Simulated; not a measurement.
## GeH2Cl2O (charge −1): geometry relaxation (part 1 of 2)

The run: geometry relaxation of GeH2Cl2O, charge −1, multiplicity 2. Method and program: r2SCAN/def2-SVP, UKS.

The geometry comes from this level: PBE0-D4/def2-TZVP. Figures and captions count atoms from 1; the log counts them from 0 in places.

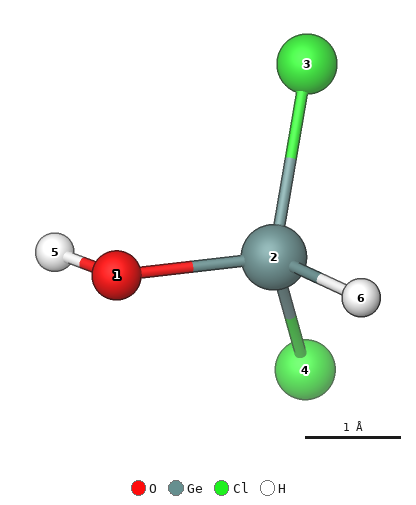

Fig. 1: The input geometry (ball-and-stick view, seen at a tilt; atoms are numbered from 1 in the order of the input). Sticks mark near contacts. Bond lengths as drawn: Cl–Ge 2.14 Å, Ge–H 1.52 Å, Ge–O 1.75 Å and H–O 0.96 Å.

The input:
```yaml
crystal:
  periodic: [false, false, false]
  atoms:
    - {symbol: O, position_ang: [-0.161000, 1.291000, -0.614200]}
    - {symbol: Ge, position_ang: [-0.065400, -0.148800, 0.378900]}
    - {symbol: Cl, position_ang: [1.948500, -0.862600, 0.421700]}
    - {symbol: Cl, position_ang: [-1.252400, -1.700600, -0.487400]}
    - {symbol: H, position_ang: [0.126400, 1.152000, -1.521000]}
    - {symbol: H, position_ang: [-0.554000, 0.204900, 1.775700]}
basis:
  gaussian: {orbitals: def2-SVP}
magnetization: {spin_polarized: true, initial_magnetization: 1}
total_charge: -1
relax: {}
hamiltonian: {xc: r2scan}
```

Command:
```bash
dft run job.yaml --threads 1 --pin off --max-ram 3480MiB --events-out events.jsonl --progress --plain --runs-dir runs
```

The program's output:
```
The last accepted step is kept in runs//last_step.txt (removed where the run ends without a failure and the disk answers)
Functional definition: r2SCAN
  name "r2SCAN"
  parameter k0 = 0.174
  parameter k1 = 0.065
  parameter a1 = 4.9479
  exchange = r2scan_x(k0 = k0, k1 = k1, a1 = a1)
  correlation = r2scan_c
1000 factors; their error is unknown
mean field evaluation 1: about -83623.0937 eV, gradient 2.5e1 eV
mean field evaluation 2: about -83612.4249 eV, gradient 5.8e1 eV
mean field evaluation 4: about -83625.3476 eV, gradient 3.7e0 eV
mean field evaluation 8: about -83625.3602 eV, gradient 8.3e-2 eV
mean field evaluation 16: about -83625.3603 eV, gradient 2.2e-4 eV
mean field evaluation 32: about -83625.1926 eV, gradient 4.9e0 eV
mean field -83625.36025817 eV, -3073.1753061828 hartree, gradient 5.3e-5 eV, S^2 0.752644; 3 other end points of the search recorded, 0 dependent functions left out
the calculation of the forces begins
reference -83625.36026752 eV, -3073.1753065264 hartree; 39, 38 occupied and 53, 54 virtual orbitals, 1000 factors
relax step   1: F+E_penalty+E_count = -83625.36025817 eV  Δ(F+E_penalty+E_count) = +0.000e0 eV  max|allowed force component| = 4.357e0 eV/Å  Δτ_max = 0.0000 Å  (64 SCF iters, accepted)
these checks for a lower state are left out or cut short: starts, cluster_reference, orbital_swaps, neighbouring_geometries, increment
1000 factors; their error is unknown
mean field -83626.79352779 eV, -3073.2279778696 hartree, gradient 2.2e-5 eV, S^2 0.753390; 0 other end points of the search recorded, 0 dependent functions left out
[... from here on the field's lines of each further geometry are left out, up to the last ...]
relax step   2: F+E_penalty+E_count = -83626.79352779 eV  Δ(F+E_penalty+E_count) = -1.433e0 eV  max|allowed force component| = 1.712e0 eV/Å  Δτ_max = 0.1987 Å  (40 SCF iters, accepted)
relax step   3: F+E_penalty+E_count = -83627.24245266 eV  Δ(F+E_penalty+E_count) = -4.489e-1 eV  max|allowed force component| = 4.923e-1 eV/Å  Δτ_max = 0.1946 Å  (41 SCF iters, accepted)
relax step   4: F+E_penalty+E_count = -83627.40229396 eV  Δ(F+E_penalty+E_count) = -1.598e-1 eV  max|allowed force component| = 4.271e-1 eV/Å  Δτ_max = 0.1986 Å  (35 SCF iters, accepted)
relax step   5: F+E_penalty+E_count = -83627.50432360 eV  Δ(F+E_penalty+E_count) = -1.020e-1 eV  max|allowed force component| = 3.117e-1 eV/Å  Δτ_max = 0.1950 Å  (36 SCF iters, accepted)
relax step   6: F+E_penalty+E_count = -83627.54116278 eV  Δ(F+E_penalty+E_count) = -3.684e-2 eV  max|allowed force component| = 2.436e-1 eV/Å  Δτ_max = 0.1477 Å  (33 SCF iters, accepted)
relax step   7: F+E_penalty+E_count = -83627.55134154 eV  Δ(F+E_penalty+E_count) = -1.018e-2 eV  max|allowed force component| = 1.087e-1 eV/Å  Δτ_max = 0.0347 Å  (36 SCF iters, accepted)
relax step   8: F+E_penalty+E_count = -83627.55353643 eV  Δ(F+E_penalty+E_count) = -2.195e-3 eV  max|allowed force component| = 5.635e-2 eV/Å  Δτ_max = 0.0188 Å  (36 SCF iters, accepted)
relax step   9: F+E_penalty+E_count = -83627.55364591 eV  Δ(F+E_penalty+E_count) = -1.095e-4 eV  max|allowed force component| = 2.628e-2 eV/Å  Δτ_max = 0.0054 Å  (37 SCF iters, accepted)
relax step  10: F+E_penalty+E_count = -83627.55369409 eV  Δ(F+E_penalty+E_count) = -4.818e-5 eV  max|allowed force component| = 1.063e-2 eV/Å  Δτ_max = 0.0045 Å  (28 SCF iters, accepted)
relax step  11: F+E_penalty+E_count = -83627.55371474 eV  Δ(F+E_penalty+E_count) = -2.065e-5 eV  max|allowed force component| = 3.993e-3 eV/Å  Δτ_max = 0.0016 Å  (25 SCF iters, accepted)
relax step  12: F+E_penalty+E_count = -83627.55376864 eV  Δ(F+E_penalty+E_count) = -5.391e-5 eV  max|allowed force component| = 6.332e-2 eV/Å  Δτ_max = 0.0321 Å  (35 SCF iters, accepted)
relax step  13: F+E_penalty+E_count = -83627.55388828 eV  Δ(F+E_penalty+E_count) = -1.196e-4 eV  max|allowed force component| = 1.864e-2 eV/Å  Δτ_max = 0.0078 Å  (28 SCF iters, accepted)
relax step  14: F+E_penalty+E_count = -83627.55407503 eV  Δ(F+E_penalty+E_count) = -1.868e-4 eV  max|allowed force component| = 1.843e-2 eV/Å  Δτ_max = 0.0205 Å  (36 SCF iters, accepted)
relax step  15: F+E_penalty+E_count = -83627.55438027 eV  Δ(F+E_penalty+E_count) = -3.052e-4 eV  max|allowed force component| = 2.247e-2 eV/Å  Δτ_max = 0.0228 Å  (37 SCF iters, accepted)
relax step  16: F+E_penalty+E_count = -83627.55487817 eV  Δ(F+E_penalty+E_count) = -4.979e-4 eV  max|allowed force component| = 5.122e-2 eV/Å  Δτ_max = 0.0267 Å  (35 SCF iters, accepted)
relax step  17: F+E_penalty+E_count = -83627.55564316 eV  Δ(F+E_penalty+E_count) = -7.650e-4 eV  max|allowed force component| = 4.573e-2 eV/Å  Δτ_max = 0.0269 Å  (35 SCF iters, accepted)
relax step  18: F+E_penalty+E_count = -83627.55672333 eV  Δ(F+E_penalty+E_count) = -1.080e-3 eV  max|allowed force component| = 1.582e-1 eV/Å  Δτ_max = 0.0379 Å  (35 SCF iters, accepted)
relax step  19: F+E_penalty+E_count = -83627.52627003 eV  Δ(F+E_penalty+E_count) = +3.045e-2 eV  max|allowed force component| = 1.888e0 eV/Å  Δτ_max = 0.1951 Å  (42 SCF iters, rejected (line search))
relax step  20: F+E_penalty+E_count = -83627.55939334 eV  Δ(F+E_penalty+E_count) = -2.670e-3 eV  max|allowed force component| = 3.327e-2 eV/Å  Δτ_max = 0.0485 Å  (35 SCF iters, accepted)
relax step  21: F+E_penalty+E_count = -83627.56616250 eV  Δ(F+E_penalty+E_count) = -6.769e-3 eV  max|allowed force component| = 4.036e-1 eV/Å  Δτ_max = 0.1000 Å  (33 SCF iters, accepted)
relax step  22: F+E_penalty+E_count = -83627.55921713 eV  Δ(F+E_penalty+E_count) = +6.945e-3 eV  max|allowed force component| = 1.501e0 eV/Å  Δτ_max = 0.1483 Å  (33 SCF iters, rejected (line search))
relax step  23: F+E_penalty+E_count = -83627.57582322 eV  Δ(F+E_penalty+E_count) = -9.661e-3 eV  max|allowed force component| = 4.392e-1 eV/Å  Δτ_max = 0.0742 Å  (33 SCF iters, accepted)
relax step  24: F+E_penalty+E_count = -83627.58886900 eV  Δ(F+E_penalty+E_count) = -1.305e-2 eV  max|allowed force component| = 4.691e-1 eV/Å  Δτ_max = 0.0723 Å  (34 SCF iters, accepted)
relax step  25: F+E_penalty+E_count = -83627.61587513 eV  Δ(F+E_penalty+E_count) = -2.701e-2 eV  max|allowed force component| = 3.813e-1 eV/Å  Δτ_max = 0.1125 Å  (35 SCF iters, accepted)
relax step  26: F+E_penalty+E_count = -83627.62104646 eV  Δ(F+E_penalty+E_count) = -5.171e-3 eV  max|allowed force component| = 2.899e-1 eV/Å  Δτ_max = 0.0162 Å  (36 SCF iters, accepted)
relax step  27: F+E_penalty+E_count = -83627.63140627 eV  Δ(F+E_penalty+E_count) = -1.036e-2 eV  max|allowed force component| = 4.745e-1 eV/Å  Δτ_max = 0.0716 Å  (35 SCF iters, accepted)
relax step  28: F+E_penalty+E_count = -83627.64320234 eV  Δ(F+E_penalty+E_count) = -1.180e-2 eV  max|allowed force component| = 7.398e-1 eV/Å  Δτ_max = 0.0525 Å  (34 SCF iters, accepted)
relax step  29: F+E_penalty+E_count = -83627.66529021 eV  Δ(F+E_penalty+E_count) = -2.209e-2 eV  max|allowed force component| = 1.244e-1 eV/Å  Δτ_max = 0.0916 Å  (34 SCF iters, accepted)
relax step  30: F+E_penalty+E_count = -83627.66653007 eV  Δ(F+E_penalty+E_count) = -1.240e-3 eV  max|allowed force component| = 1.082e-1 eV/Å  Δτ_max = 0.0324 Å  (33 SCF iters, accepted)
relax step  31: F+E_penalty+E_count = -83627.66656058 eV  Δ(F+E_penalty+E_count) = -3.051e-5 eV  max|allowed force component| = 1.079e-1 eV/Å  Δτ_max = 0.0017 Å  (28 SCF iters, accepted)
relax step  32: F+E_penalty+E_count = -83627.66692788 eV  Δ(F+E_penalty+E_count) = -3.673e-4 eV  max|allowed force component| = 9.337e-2 eV/Å  Δτ_max = 0.0196 Å  (34 SCF iters, accepted)
relax step  33: F+E_penalty+E_count = -83627.66774086 eV  Δ(F+E_penalty+E_count) = -8.130e-4 eV  max|allowed force component| = 1.814e-2 eV/Å  Δτ_max = 0.0174 Å  (36 SCF iters, accepted)
the calculation of the forces begins
reference -83627.66777088 eV, -3073.2601057107 hartree; 39, 38 occupied and 53, 54 virtual orbitals, 1000 factors
relax step  34: F+E_penalty+E_count = -83627.66776225 eV  Δ(F+E_penalty+E_count) = -2.139e-5 eV  max|allowed force component| = 4.170e-3 eV/Å  Δτ_max = 0.0021 Å  (28 SCF iters, accepted)
```

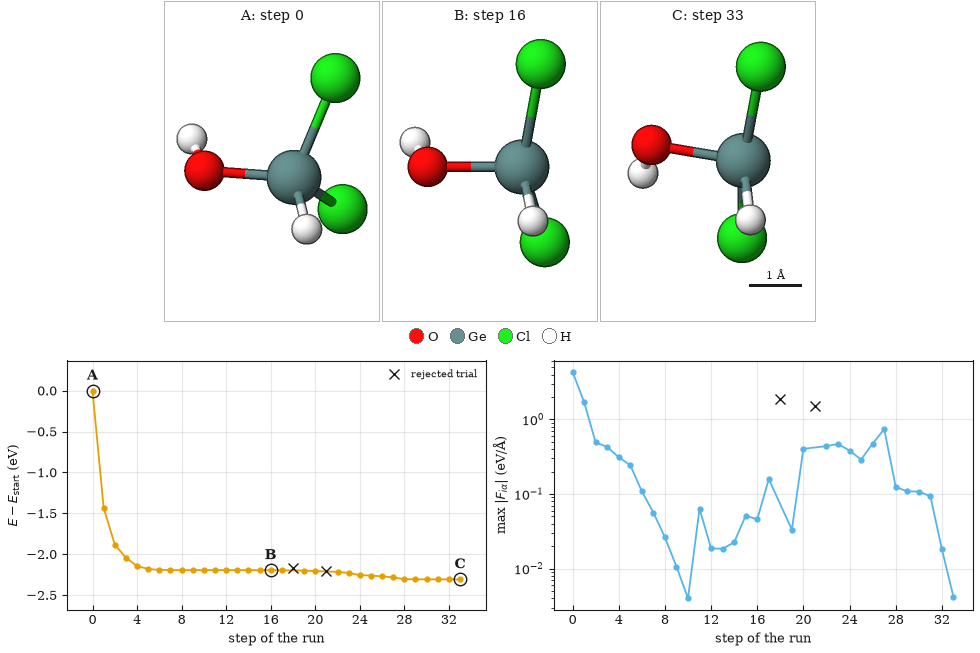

Fig. 2: Frames of the relaxation (ball-and-stick view, seen at a tilt) above the curves, on which the letters mark them (the first geometry is step 0 here and step 1 in the log).

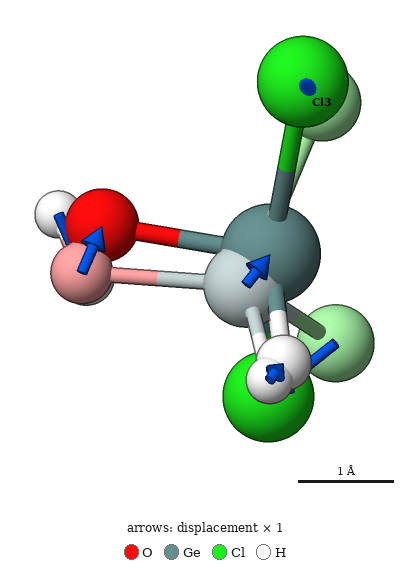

Fig. 3: Start (faint) and end (solid) with the displacements as blue arrows, at true length (ball-and-stick view, seen at a tilt). The two geometries are laid on each other by the best rigid fit. The largest move after the best rigid fit is that of Cl4, 0.94 Å. By element the largest moves are Cl 0.94 Å, H 0.75 Å, O 0.56 Å, Ge 0.43 Å. Distances before and after: Ge2–Cl4 2.137 → 2.489 Å, Ge2–Cl3 2.137 → 2.360 Å, O1–Ge2 1.752 → 1.815 Å, Ge2–H6 1.521 → 1.575 Å. Among the angles that change: Cl3–Ge2–Cl4 106.8° → 164.2°, O1–Ge2–Cl4 109.7° → 88.7°, Cl4–Ge2–H6 111.3° → 95.9°. The energy falls by 2.308 eV in 33 geometry steps. The largest force component goes from 4.4 to 0.0042 eV/Å. The line search rejected the trial steps at points 18, 21 (counted from 0) and went back. (Atoms are counted from 1 in the order of the input.)

```
1000 factors; their error is unknown
mean field -83627.66776225 eV, -3073.2601053935 hartree, gradient 2.6e-5 eV, S^2 0.753134; 1 other end points of the search recorded, 0 dependent functions left out
the calculation of the forces begins
reference -83627.66777088 eV, -3073.2601057107 hartree; 39, 38 occupied and 53, 54 virtual orbitals, 1000 factors
Total energy: -83627.66777088 eV, -3073.2601057107 hartree
Atom 0 at     0.230140     1.012005    -0.794036 Å, force     0.001373     0.000385     0.001092 eV/Å
Atom 1 at     0.228402    -0.458882     0.270052 Å, force    -0.004170    -0.003039    -0.002412 eV/Å
Atom 2 at     2.487074    -0.283828     0.929928 Å, force    -0.000921     0.001319     0.000802 eV/Å
Atom 3 at    -1.906567    -1.160252    -0.800879 Å, force     0.001693     0.000992     0.000121 eV/Å
Atom 4 at    -0.586789     0.874054    -1.301566 Å, force    -0.000862    -0.000382    -0.000895 eV/Å
Atom 5 at    -0.410160    -0.047197     1.650202 Å, force     0.002888     0.000726     0.001291 eV/Å
Dipole moment:    -0.081436    -0.013189     0.016732 e Å
```

Trajectory as extended XYZ (Å, eV, eV/Å), 34 frames, from step=1 to step=34:
```
6
Properties=species:S:1:pos:R:3:forces:R:3 step=1 energy=-83625.36026
O    -0.1610    1.2910   -0.6142   -0.6262   2.9845  -0.5368
Ge   -0.0654   -0.1488    0.3789   -0.1864   0.5945   0.1016
Cl    1.9485   -0.8626    0.4217    4.3568  -1.1974   0.4532
Cl   -1.2524   -1.7006   -0.4874   -2.9036  -3.0977  -1.6081
H     0.1264    1.1520   -1.5210    0.2052  -0.2471  -0.5050
H    -0.5540    0.2049    1.7757   -0.8459   0.9632   2.0950
6
Properties=species:S:1:pos:R:3:forces:R:3 step=2 energy=-83626.79353
O    -0.1759    1.3477   -0.6155   -0.2216   1.3722  -0.4928
Ge   -0.0525   -0.1651    0.3484    0.0523  -0.5667   0.3366
Cl    2.1401   -0.8868    0.4682    1.7123  -0.1522   0.3000
Cl   -1.4062   -1.8153   -0.5389   -1.3467  -0.9531  -0.5686
H     0.1181    1.1917   -1.5272   -0.0408  -0.1421   0.2831
H    -0.5815    0.2637    1.8186   -0.1555   0.4420   0.1418
6
Properties=species:S:1:pos:R:3:forces:R:3 step=3 energy=-83627.24245
O    -0.1892    1.3565   -0.5789    0.0149   0.0095  -0.0628
Ge   -0.0215   -0.2451    0.3130   -0.1269   0.0421   0.4042
Cl    2.3188   -0.8363    0.5262    0.4313   0.1953   0.1705
Cl   -1.5902   -1.8597   -0.5839   -0.4923  -0.0468  -0.0913
H     0.1060    1.1968   -1.4873   -0.0184   0.0074   0.0618
H    -0.5818    0.3238    1.7646    0.1913  -0.2074  -0.4823
6
Properties=species:S:1:pos:R:3:forces:R:3 step=4 energy=-83627.40229
O    -0.1794    1.3143   -0.5744    0.0908  -0.3781   0.0284
Ge    0.0048   -0.3146    0.2838   -0.1199   0.2373   0.2056
Cl    2.4284   -0.6917    0.6069   -0.1012   0.2076   0.0746
Cl   -1.7773   -1.7931   -0.5872   -0.0571   0.2187   0.0876
H     0.1122    1.1747   -1.4869   -0.0161   0.0308   0.0309
H    -0.5465    0.2464    1.7115    0.2035  -0.3163  -0.4271
6
Properties=species:S:1:pos:R:3:forces:R:3 step=5 energy=-83627.50432
O    -0.1607    1.2525   -0.5833    0.0974  -0.3117  -0.0545
Ge    0.0346   -0.3817    0.2402   -0.0884   0.2311   0.0983
Cl    2.4701   -0.5231    0.6955   -0.2825   0.0937  -0.0274
Cl   -1.9291   -1.6755   -0.5529    0.1797   0.2144   0.1042
H     0.1232    1.1525   -1.5036   -0.0227   0.0006   0.0810
H    -0.4961    0.1113    1.6578    0.1166  -0.2282  -0.2017
6
Properties=species:S:1:pos:R:3:forces:R:3 step=6 energy=-83627.54116
O    -0.1410    1.1967   -0.6005    0.0401  -0.1080  -0.0444
Ge    0.0497   -0.4228    0.2240   -0.0287   0.1129   0.0001
Cl    2.4629   -0.3811    0.7353   -0.2436  -0.0134  -0.0727
Cl   -2.0086   -1.5532   -0.5325    0.2221   0.1090   0.0592
H     0.1407    1.1093   -1.5219   -0.0158  -0.0416   0.0948
H    -0.4616   -0.0130    1.6493    0.0259  -0.0589  -0.0370
6
Properties=species:S:1:pos:R:3:forces:R:3 step=7 energy=-83627.55134
O    -0.1380    1.1857   -0.6029    0.0002   0.0153  -0.0088
Ge    0.0456   -0.4203    0.2369    0.0136  -0.0205  -0.0342
Cl    2.4429   -0.3612    0.7162   -0.1087  -0.0053  -0.0261
Cl   -1.9933   -1.5235   -0.5419    0.0959   0.0473   0.0321
H     0.1471    1.0838   -1.5208   -0.0059  -0.0420   0.0588
H    -0.4622   -0.0286    1.6663    0.0049   0.0051  -0.0218
```

Cost: the run behind this (6 atoms in its input) needed 7.7 min of wall time on one thread of Arm Neoverse V2. The host was shared, and the program was a development build.
